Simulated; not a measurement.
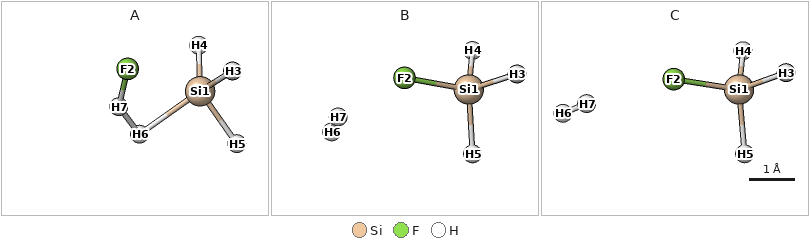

3 geometries from a converged minimum-energy path of SiH5F, made up of SiH$_{3}$F and H₂, shuffled. A ball-and-stick model, seen from a free direction.

Theory: RKS CAM-B3LYP/def2-SVP. Set-up: 7 movable images; climbing image; force threshold 0.05 eV/Å; iteration limit 60; starting path through a guess of the saddle point.

One of them is the converged climbing image. Which?

Answer. A. In order along the path, whose images run from 0 to 8: C (image 1, +0.1 kcal/mol), B (image 2, +0.3 kcal/mol), A (image 5, +54.9 kcal/mol). Breaking: H6–H7 (0.76 → 1.02 at the top → 2.16 Å), Si1–F2 (1.63 → 1.95 at the top → 3.02 Å). Forming: F2–H7 (2.36 → 1.15 at the top → 0.93 Å), Si1–H6 (4.50 → 1.71 at the top → 1.49 Å).

Limits of the set-up: the start holds two separate molecules, 2.4 Å apart at their closest, whose relative position is a soft coordinate and is computed without a dispersion correction.

Wall time of the runs: CAM-B3LYP/def2-SVP vibrational analysis, 32 s; CAM-B3LYP/def2-SVP path search (7 atoms), 2 min. They ran on one thread of Arm Neoverse V2. This isn't a like-for-like benchmark. The hosts were shared with other jobs. The program was a development build.
